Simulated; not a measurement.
**Nudged elastic band of CH7O3Si (part 2 of 2)**

Continued. System: CH7O3Si, multiplicity 2. Method: UKS BHLYP-D4/def2-SVP. It belongs to a series of runs on one base structure; here: band between the two ends.

Geometry of the input (Å):
```
Si 0.5536  0.0942  -0.0780
H  1.7750  0.6547  0.5099
O  0.6694  -0.1448  -1.6969
H  0.7860  -1.0422  -1.9976
O  -0.6130  1.2150  0.2172
H  -1.4100  1.1714  -0.3060
O  0.1968  -1.3831  0.5501
H  0.0197  -1.4374  1.4886
C  -0.7511  -0.2188  3.3935
H  -1.4871  -0.9556  3.6967
H  0.1719  -0.1261  3.9554
H  -1.0040  0.5240  2.6453
```

**Output, continued**
```
NEB iter  45: max|band force component| = 1.380e-1 eV/Å  barrier→ = 0.6787 eV  barrier← = 0.8465 eV  CI = image 5  Δτ_max = 0.0063 Å  (263 SCF iters)
the calculation of the forces begins
reference -15160.01432081 eV, -557.1202504630 hartree; 26, 25 occupied and 83, 84 virtual orbitals, 1135 factors
1135 factors; integrals over basis functions are off by at most 1.1e-3 eV
mean field -15159.16315699 eV, -557.0889707696 hartree, gradient 1.4e-5 eV, S^2 0.762168; 1 other end points of the search recorded, 0 dependent functions left out
the calculation of the forces begins
reference -15159.16332636 eV, -557.0889769937 hartree; 26, 25 occupied and 83, 84 virtual orbitals, 1135 factors
NEB iter  46: max|band force component| = 2.578e-2 eV/Å  barrier→ = 0.6787 eV  barrier← = 0.8465 eV  CI = image 5  Δτ_max = 0.0000 Å  (509 SCF iters)
```

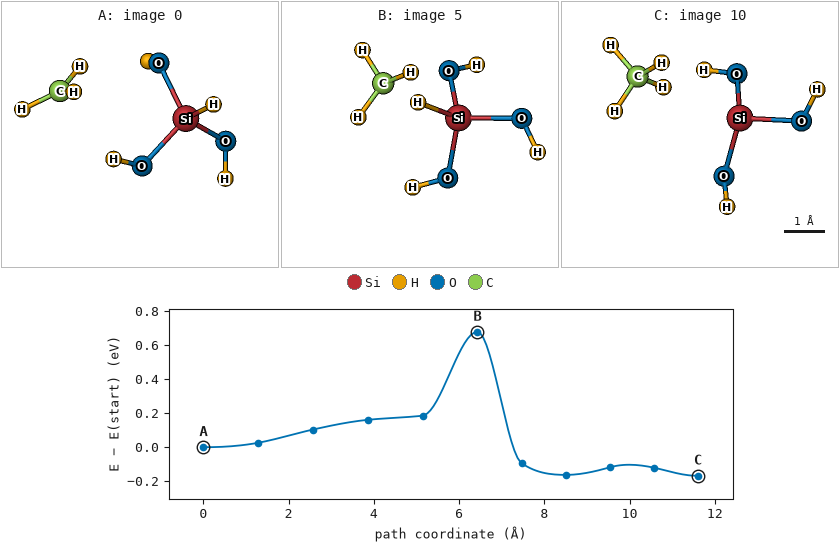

*Images of the last band (counted from 0; ball-and-stick, seen at a tilt) above the energy along the path; the line is a cubic interpolation that uses the forces.*

The highest image is number 5, 0.679 eV above the start and 0.847 eV above the end (the climbing image); the end lies 0.168 eV below the start. The path is 11.60 Å long. The band converged in 46 iterations.

```
Total energy: -15159.41015164 eV, -557.0980476557 hartree
Atom 0 at    -0.114332    -0.190546     0.156665 Å, force    -0.000025     0.000035     0.000017 eV/Å
Atom 1 at    -0.027768    -0.092722     1.807048 Å, force     0.000021     0.000095     0.000173 eV/Å
Atom 2 at     1.318022     0.059461    -0.617036 Å, force    -0.000025    -0.000071    -0.000022 eV/Å
Atom 3 at     1.777487    -0.714389    -0.933383 Å, force     0.000010    -0.000074     0.000035 eV/Å
Atom 4 at    -1.139680     1.023688    -0.264961 Å, force     0.000008     0.000070     0.000031 eV/Å
Atom 5 at    -1.088409     1.350201    -1.161275 Å, force     0.000130     0.000009    -0.000044 eV/Å
Atom 6 at    -0.607999    -1.676771    -0.378868 Å, force    -0.000017    -0.000077    -0.000060 eV/Å
Atom 7 at    -1.409610    -2.050043    -0.023399 Å, force    -0.000089     0.000113     0.000053 eV/Å
Atom 8 at     0.040327     0.130543     3.259825 Å, force    -0.000036    -0.000204    -0.000343 eV/Å
Atom 9 at    -0.186984    -0.844603     3.685117 Å, force     0.000296    -0.000014     0.000024 eV/Å
Atom 10 at     1.063285     0.465264     3.415516 Å, force    -0.000141     0.000265     0.000022 eV/Å
Atom 11 at    -0.717038     0.891315     3.433048 Å, force    -0.000133    -0.000148     0.000112 eV/Å
Dipole moment:    -0.093782    -0.279893    -0.063820 e Å
this run last wrote the band of iteration 46 to [file]
```

**The last band as extended XYZ (Å, eV, eV/Å)**
```
12
Properties=species:S:1:pos:R:3:forces:R:3 image=0 energy=-15160.08866
Si    0.5536    0.0942   -0.0780    0.0010  -0.0094  -0.0128
H     1.7750    0.6547    0.5099   -0.0043  -0.0016  -0.0044
O     0.6694   -0.1448   -1.6969    0.0036  -0.0042   0.0152
H     0.7860   -1.0422   -1.9976   -0.0046   0.0045   0.0037
O    -0.6130    1.2150    0.2172   -0.0077   0.0017   0.0010
H    -1.4100    1.1714   -0.3060    0.0061   0.0014   0.0027
O     0.1968   -1.3831    0.5501    0.0066   0.0095   0.0028
H     0.0197   -1.4374    1.4886   -0.0012   0.0004  -0.0052
C    -0.7511   -0.2188    3.3935   -0.0075  -0.0005   0.0166
H    -1.4871   -0.9556    3.6967    0.0257   0.0172  -0.0081
H     0.1719   -0.1261    3.9554   -0.0274  -0.0066  -0.0164
H    -1.0040    0.5240    2.6453    0.0096  -0.0124   0.0049
12
Properties=species:S:1:pos:R:3:forces:R:3 image=1 energy=-15160.06278
Si    0.4167    0.0133   -0.0022    0.0045  -0.0134   0.0098
H     1.4707    0.4298    0.9284    0.0115   0.0123  -0.0078
O     0.9049   -0.0062   -1.5674   -0.0071   0.0047  -0.0118
H     1.1760   -0.8413   -1.9382   -0.0109  -0.0131   0.0013
O    -0.7732    1.1332    0.1591    0.0041   0.0101   0.0045
H    -1.4245    1.1885   -0.5360   -0.0014   0.0020   0.0067
O    -0.0869   -1.5204    0.3168    0.0084   0.0152   0.0150
H    -0.3639   -1.7181    1.2087    0.0091   0.0117   0.0236
C    -0.5981   -0.1131    3.4214   -0.0001   0.0053  -0.0008
H    -1.1989   -0.7723    4.0365   -0.0121  -0.0094  -0.0125
H     0.4556    0.0073    3.6440   -0.0063  -0.0145  -0.0129
H    -1.0711    0.5507    2.7072    0.0003  -0.0110  -0.0152
12
Properties=species:S:1:pos:R:3:forces:R:3 image=2 energy=-15159.98488
Si    0.3097   -0.1051   -0.0609    0.0061  -0.0021   0.0028
H     1.1745    0.0753    1.1074    0.0219   0.0031  -0.0041
O     1.0889    0.1014   -1.4892   -0.0002   0.0060  -0.0126
H     1.4280   -0.6737   -1.9280   -0.0132  -0.0092  -0.0050
O    -0.8484    1.0491    0.0644    0.0051   0.0043   0.0186
H    -1.3378    1.2650   -0.7260   -0.0074   0.0055   0.0254
O    -0.2957   -1.6353   -0.1200    0.0063  -0.0012   0.0100
H    -0.7291   -1.9888    0.6516    0.0110   0.0044   0.0189
C    -0.4670    0.0450    3.6972   -0.0136   0.0170   0.0139
H    -1.0005   -0.6837    4.2953   -0.0117  -0.0023  -0.0111
H     0.5890    0.2103    3.8718   -0.0067  -0.0133  -0.0174
H    -1.0043    0.6920    3.0148    0.0025  -0.0122  -0.0394
12
Properties=species:S:1:pos:R:3:forces:R:3 image=3 energy=-15159.92771
Si    0.1505   -0.1620   -0.1339   -0.0001   0.0014   0.0091
H     0.7012   -0.1001    1.2221    0.0121  -0.0055  -0.0022
O     1.2593    0.1014   -1.3129    0.0063   0.0221  -0.0166
H     1.6555   -0.6585   -1.7296   -0.0086  -0.0155  -0.0045
O    -0.9735    1.0285   -0.2002   -0.0004   0.0040   0.0028
H    -1.2679    1.3144   -1.0617    0.0005  -0.0043   0.0162
O    -0.4575   -1.6598   -0.4520    0.0055  -0.0101  -0.0103
H    -1.0536   -2.0639    0.1716    0.0011   0.0083   0.0107
C    -0.2787    0.1398    3.9735   -0.0038  -0.0002  -0.0046
H    -0.6935   -0.7746    4.3790   -0.0060   0.0092   0.0059
H     0.7830    0.3345    4.0558   -0.0004  -0.0033   0.0055
H    -0.9176    0.8519    3.4668   -0.0063  -0.0060  -0.0118
12
Properties=species:S:1:pos:R:3:forces:R:3 image=4 energy=-15159.90340
Si   -0.0684   -0.2132   -0.0838   -0.0147  -0.0078   0.0048
H     0.0925   -0.2315    1.3721    0.0060  -0.0142  -0.0161
O     1.3197    0.0799   -0.9068    0.0121   0.0210  -0.0162
H     1.8014   -0.6707   -1.2428   -0.0085  -0.0076  -0.0082
O    -1.1230    1.0048   -0.3827    0.0093   0.0024  -0.0125
H    -1.1744    1.3442   -1.2728   -0.0012  -0.0058  -0.0007
O    -0.5809   -1.6812   -0.6310    0.0032  -0.0052  -0.0157
H    -1.3151   -2.1061   -0.1973   -0.0023   0.0041  -0.0024
C    -0.0127    0.2112    3.9507    0.0004   0.0074   0.0317
H    -0.3437   -0.7984    4.1588   -0.0010   0.0074   0.0144
H     1.0456    0.4382    3.9272   -0.0044   0.0010   0.0117
H    -0.7337    0.9744    3.6869    0.0010  -0.0029   0.0093
12
Properties=species:S:1:pos:R:3:forces:R:3 image=5 energy=-15159.40998
Si   -0.1143   -0.1905    0.1567    0.0000   0.0000   0.0000
H    -0.0278   -0.0927    1.8070    0.0000   0.0001   0.0002
O     1.3180    0.0595   -0.6170    0.0000  -0.0001   0.0000
H     1.7775   -0.7144   -0.9334    0.0000  -0.0001   0.0000
O    -1.1397    1.0237   -0.2650    0.0000   0.0001   0.0000
H    -1.0884    1.3502   -1.1613    0.0001   0.0000   0.0000
O    -0.6080   -1.6768   -0.3789    0.0000  -0.0001  -0.0001
H    -1.4096   -2.0500   -0.0234   -0.0001   0.0001   0.0001
C     0.0403    0.1305    3.2598    0.0000  -0.0002  -0.0003
H    -0.1870   -0.8446    3.6851    0.0003   0.0000   0.0000
H     1.0633    0.4653    3.4155   -0.0001   0.0003   0.0000
H    -0.7170    0.8913    3.4330   -0.0001  -0.0001   0.0001
12
Properties=species:S:1:pos:R:3:forces:R:3 image=6 energy=-15160.18252
Si   -0.1336   -0.2690   -0.1481   -0.0044  -0.0140  -0.0551
H    -0.0101   -0.0446    2.3699    0.0050   0.0082   0.0991
O     1.2616    0.0728   -0.9560   -0.0130  -0.0063  -0.0625
H     1.8894   -0.6383   -1.0588    0.0131   0.0041  -0.0267
O    -1.1995    0.9274   -0.5153   -0.0098  -0.0107  -0.0413
H    -1.0242    1.4436   -1.3003    0.0158   0.0208  -0.0230
O    -0.6116   -1.7712   -0.6530   -0.0119  -0.0142  -0.0470
H    -1.3349   -2.1798   -0.1837    0.0008  -0.0164  -0.0255
C     0.0119    0.1539    3.4450    0.0012   0.0040   0.0334
H    -0.1898   -0.7741    3.9825    0.0022   0.0132   0.0529
H     0.9989    0.5335    3.7137   -0.0032   0.0070   0.0501
H    -0.7507    0.8972    3.6822    0.0041   0.0043   0.0455
12
Properties=species:S:1:pos:R:3:forces:R:3 image=7 energy=-15160.25178
Si   -0.1597   -0.2564   -0.4023    0.0011   0.0001  -0.0002
H     0.0106    0.0293    2.6953   -0.0003   0.0002   0.0006
O     1.2233    0.0755   -1.2353    0.0004   0.0012  -0.0005
H     1.8817   -0.6116   -1.3024   -0.0004  -0.0006   0.0006
O    -1.2609    0.8629   -0.8930   -0.0036   0.0002  -0.0007
H    -0.9778    1.4673   -1.5774    0.0019  -0.0008  -0.0012
O    -0.5860   -1.8052   -0.7934    0.0006  -0.0010  -0.0012
H    -1.2981   -2.2144   -0.3085   -0.0007   0.0010   0.0002
C     0.0170    0.1662    3.7782    0.0001   0.0000   0.0006
H    -0.2427   -0.7743    4.2675    0.0003  -0.0002   0.0003
H     1.0117    0.4803    4.0992    0.0002  -0.0001   0.0003
H    -0.7117    0.9316    4.0505    0.0002  -0.0002   0.0011
12
Properties=species:S:1:pos:R:3:forces:R:3 image=8 energy=-15160.20742
Si   -0.1297   -0.1914   -0.3994    0.0005  -0.0040   0.0106
H    -0.0017    0.0745    2.6751   -0.0022  -0.0003   0.0016
O     1.3230    0.1480   -1.0957   -0.0065   0.0295   0.0057
H     2.0430   -0.4520   -0.9173   -0.0081  -0.0113  -0.0333
O    -1.2164    0.9334   -0.8982   -0.0277  -0.0149   0.0305
H    -1.5101    0.9210   -1.8074    0.0375   0.0067  -0.0308
O    -0.5351   -1.7193   -0.8943    0.0487  -0.0213   0.0030
H    -1.2128   -2.1870   -0.4146   -0.0412   0.0153   0.0071
C     0.0292    0.1793    3.7612   -0.0007  -0.0001   0.0015
H    -0.4614   -0.6783    4.2252    0.0001   0.0004   0.0025
H     1.0677    0.2279    4.0933   -0.0003   0.0000  -0.0003
H    -0.4885    1.0953    4.0503   -0.0001   0.0000   0.0020
12
Properties=species:S:1:pos:R:3:forces:R:3 image=9 energy=-15160.20922
Si   -0.1330   -0.1673   -0.5105   -0.0007   0.0024  -0.0126
H     0.0115    0.0850    2.6600    0.0016   0.0007  -0.0011
O     1.3816   -0.1308   -1.1617    0.0026  -0.0299  -0.0004
H     2.1259   -0.3010   -0.5926    0.0084   0.0131   0.0253
O    -0.9801    1.0562   -1.1984    0.0212   0.0212  -0.0249
H    -1.8559    0.8420   -1.5111   -0.0285  -0.0107   0.0245
O    -0.9841   -1.5305   -0.9024   -0.0391   0.0176  -0.0002
H    -0.7709   -2.3571   -0.4799    0.0331  -0.0134  -0.0063
C     0.0251    0.1873    3.7468    0.0006   0.0000  -0.0013
H    -0.4528   -0.6819    4.2024    0.0003  -0.0004  -0.0020
H     1.0571    0.2590    4.0948    0.0004  -0.0004  -0.0001
H    -0.5172    1.0905    4.0311    0.0003  -0.0003  -0.0008
12
Properties=species:S:1:pos:R:3:forces:R:3 image=10 energy=-15160.25648
Si   -0.1220   -0.3485   -0.4851    0.0015   0.0024  -0.0042
H    -0.0798    0.0891    2.6493    0.0001   0.0003   0.0047
O     1.4152   -0.5480   -1.0415    0.0034   0.0064   0.0021
H     2.0270    0.1776   -0.9444   -0.0067  -0.0063  -0.0014
O    -0.7873    0.9496   -1.2495   -0.0119   0.0006   0.0055
H    -1.7081    1.1419   -1.0897    0.0137  -0.0027  -0.0029
O    -0.9947   -1.6869   -0.8836   -0.0006   0.0016   0.0001
H    -0.6814   -2.5352   -0.5802    0.0008  -0.0020   0.0006
C    -0.0483    0.2402    3.7302   -0.0011   0.0000  -0.0009
H    -0.4128   -0.6567    4.2343    0.0014   0.0039  -0.0022
H     0.9792    0.4390    4.0404   -0.0039  -0.0004  -0.0005
H    -0.6796    1.0894    3.9980    0.0033  -0.0038  -0.0010
```

**Summary**

| quantity | value |
| --- | --- |
| outcome | converged |
| highest image above the start | 0.679 eV |
| highest image above the end | 0.847 eV |
| wall time | 6.5 min (CPU time 24 min) |
| peak memory | 0.34 GiB |

**Remarks**

Whether the highest image is a saddle point, and of what order, was not checked.

Hardware: 4 threads of AMD EPYC 9R45 (Zen 5). The host was shared with other jobs. The program was a development build.
